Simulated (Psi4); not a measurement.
# B2NH2OF (SMILES OB1NB1F): revPBE/def2-SVP

What is the vertical ionisation energy of B2NH2OF at revPBE/def2-SVP? 

The calculation is run with Psi4 1.11.

3 further runs of the same task are left out: 3 set aside as unsound or not needed.

**1. Starting point**

The species is B2NH2OF (7 atoms), meant as a singlet with charge 0. SMILES: `OB1NB1F`. The shape is that of a PBE0-D4/def2-TZVP optimisation. This is one conformer, not always the lowest.

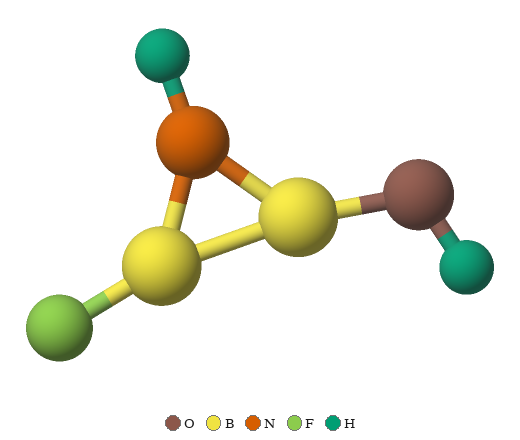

Viewed from a chosen angle; oxygen brown, boron yellow, nitrogen orange, fluorine green, hydrogen teal.

**2. A single-point energy at revPBE/def2-SVP**

job.dat

```
memory 2.2 GB

molecule {
  O
  B 1 1.346984
  N 2 1.42309 1 134.03307
  B 3 1.402812 2 68.84864 1 -179.96935
  F 4 1.317119 3 135.43543 2 179.94514
  H 1 0.959185 2 112.86082 3 -179.97154
  H 3 1.011778 4 146.57393 5 -0.03953
  symmetry c1
  no_reorient
  no_com
}

set {
  basis                def2-SVP
  puream               true
  e_convergence        1e-09
  d_convergence        1e-08
  scf_type             pk
  dft_radial_points    99
  dft_spherical_points 590
}

e_tot, wfn = energy('revpbe', return_wfn=True)
print_variables()
```

The run is started by

```bash
$ psi4 -n 1 job.dat job.out
```

job.out:

```text
[...]
  Running in c1 symmetry.
[...]
  Nuclear repulsion =  135.227790667686122
[...]
  Multiplicity = 1
[...]
  Nalpha       = 18
  Nbeta        = 18
[...]
    Number of basis functions: 80
[...]
   @RKS iter   1:  -280.11028860667943    6.10795e-04   1.23053e-02 DIIS/ADIIS
[...]
   @RKS iter  13:  -280.54124832593703   -8.52651e-13   9.32347e-10 DIIS
[...]
    Orbital Energies [Eh]
    ---------------------
    Doubly Occupied:
       1A    -24.275522     2A    -18.792689     3A    -14.012862
       4A     -6.567945     5A     -6.547383     6A     -1.084773
       7A     -0.934232     8A     -0.804301     9A     -0.542454
      10A     -0.507124    11A     -0.467513    12A     -0.391882
      13A     -0.391068    14A     -0.356499    15A     -0.332983
      16A     -0.317409    17A     -0.273218    18A     -0.209262
[...]
  @RKS Final Energy:  -280.54124832593703
   => Energetics <=
    Nuclear Repulsion Energy =            135.2277906676861221
    One-Electron Energy =                -652.8318767333205415
    Two-Electron Energy =                 271.8766263078716747
    DFT Exchange-Correlation Energy =     -34.8137885681742745
    Empirical Dispersion Energy =           0.0000000000000000
    VV10 Nonlocal Energy =                  0.0000000000000000
    Total Energy =                       -280.5412483259370333
[...]
 Multipole Moments:
 ------------------------------------------------------------------------------------
     Multipole            Electronic (a.u.)      Nuclear  (a.u.)        Total (a.u.)
 ------------------------------------------------------------------------------------
 L = 1.  Multiply by 2.5417464519 to convert [e a0] to [Debye]
 Dipole X            :         -0.0017896            0.0026784            0.0008888
 Dipole Y            :          1.7404229           -1.9662970           -0.2258741
 Dipole Z            :          3.4554348           -3.8750498           -0.4196150
 Magnitude           :                                                    0.4765466
[...]
```

Wall time 14 s (1 thread of AMD EPYC 9B14 (Zen 4), shared host); peak memory 1 GiB.

**3. The doublet cation: energy and gradient at U-revPBE/def2-SVP**

job.py

```python
import psi4

psi4.set_memory(2200000000)
psi4.set_num_threads(1)
psi4.core.set_output_file('psi4.out', False)

m = psi4.geometry("""
1 2
O     -1.276700     0.176400     1.308100
B     -0.379000     0.150200     0.304200
N      0.632200    -0.768200    -0.094800
B      0.587000     0.339700    -0.954100
F      1.250000     0.724100    -2.025300
H     -1.829400     0.960200     1.293400
H      1.077200    -1.650400     0.122900
symmetry c1
no_reorient
no_com
""")

options = {'basis': 'def2-SVP', 'reference': 'uks', 'puream': True, 'e_convergence': 1e-09, 'd_convergence': 1e-08, 'scf_type': 'pk', 'dft_radial_points': 99, 'dft_spherical_points': 590, 'maxiter': 100}
psi4.set_options(options)

e_tot, wfn = psi4.gradient('revpbe', return_wfn=True)
psi4.oeprop(wfn, 'MULLIKEN_CHARGES', 'QUADRUPOLE', 'MAYER_INDICES', title='REVPBE')
print('gradient / Eh bohr^-1')
print(e_tot.np.round(6))
print(f'energy = {wfn.energy():.10f} Eh')
```

The run is started by

```bash
$ python job.py
```

psi4.out (excerpt; [...] marks lines left out):

```text
[...]
  Running in c1 symmetry.
[...]
  Nuclear repulsion =  135.227784647224979
[...]
  Multiplicity = 2
[...]
  Nalpha       = 18
  Nbeta        = 17
[...]
    Number of basis functions: 80
[...]
   @UKS iter   1:  -279.89426568984732    2.16633e-01   1.06369e-02 ADIIS/DIIS
[...]
   @UKS iter  15:  -280.19651646138584   -5.68434e-13   4.70838e-09 DIIS
[...]
   @S^2 Observed:                7.519239923E-01
[...]
  @UKS Final Energy:  -280.19651646138584
   => Energetics <=
    Nuclear Repulsion Energy =            135.2277846472249792
    One-Electron Energy =                -643.1171792484653906
    Two-Electron Energy =                 262.1412173549319959
    DFT Exchange-Correlation Energy =     -34.4483392150774463
    Empirical Dispersion Energy =           0.0000000000000000
    VV10 Nonlocal Energy =                  0.0000000000000000
    Total Energy =                       -280.1965164613858406
[...]
  -Total Gradient:
     Atom            X                  Y                   Z
    ------   -----------------  -----------------  -----------------
       1       -0.024891049394    -0.006132595127     0.033463168752
       2        0.038862039965     0.056369539135    -0.090729484352
       3        0.032363489451    -0.060983014778     0.013232491192
       4       -0.080890178102     0.021385381649     0.074635217668
       5        0.020821656047    -0.008173264882    -0.016982693335
       6        0.021618875609    -0.017332715874    -0.010403227081
       7       -0.007890348747     0.014873481006    -0.003214807157
[...]
 Multipole Moments:
 ------------------------------------------------------------------------------------
     Multipole            Electronic (a.u.)      Nuclear  (a.u.)        Total (a.u.)
 ------------------------------------------------------------------------------------
[...]
  Mulliken Charges: (a.u.)
   Center  Symbol    Alpha    Beta     Spin     Total
       1     O     4.02141  3.90181  0.11961  0.07678
       2     B     2.61891  2.30961  0.30930  0.07148
       3     N     3.43604  3.39830  0.03773  0.16566
       4     B     2.61605  2.23894  0.37711  0.14500
       5     F     4.49915  4.40783  0.09132  0.09302
       6     H     0.38195  0.37858  0.00337  0.23947
       7     H     0.42648  0.36493  0.06155  0.20859
   Total alpha = 18.00000, Total beta = 17.00000, Total charge =  1.00000
  Mayer Bond Indices:
[...]
```

Standard output:

```text
gradient / Eh bohr^-1
[[-0.024891 -0.006133  0.033463]
 [ 0.038862  0.05637  -0.090729]
 [ 0.032363 -0.060983  0.013232]
 [-0.08089   0.021385  0.074635]
 [ 0.020822 -0.008173 -0.016983]
 [ 0.021619 -0.017333 -0.010403]
 [-0.00789   0.014873 -0.003215]]
energy = -280.1965164614 Eh
```

It took 24 s on 1 thread of AMD EPYC 9B14 (Zen 4), shared host; peak memory 1 GiB.

**4. Outcome**

At revPBE/def2-SVP:

| quantity | value |
| --- | --- |
| singlet B2NH2OF: total energy | -280.54125 Eh |
| singlet B2NH2OF: dipole moment | 1.21 D |
| singlet B2NH2OF: HOMO energy | -5.69 eV |
| singlet B2NH2OF: LUMO energy | -0.39 eV |
| singlet B2NH2OF: HOMO–LUMO gap | 5.30 eV |
| doublet cation: total energy | -280.19652 Eh |
| doublet cation: HOMO energy (highest over α and β) | -14.44 eV |
| doublet cation: LUMO energy (lowest over α and β) | -12.95 eV |
| doublet cation: ⟨S²⟩ | 0.752 |
| doublet cation: largest force on an atom | 5.845 eV/Å |
| vertical ionisation energy (to the doublet cation) | 9.381 eV |

In words: The vertical ionisation energy comes to 9.38 eV (905 kJ/mol). −ε(HOMO) before ionisation, 5.69 eV, is 3.69 eV below this ionisation energy.
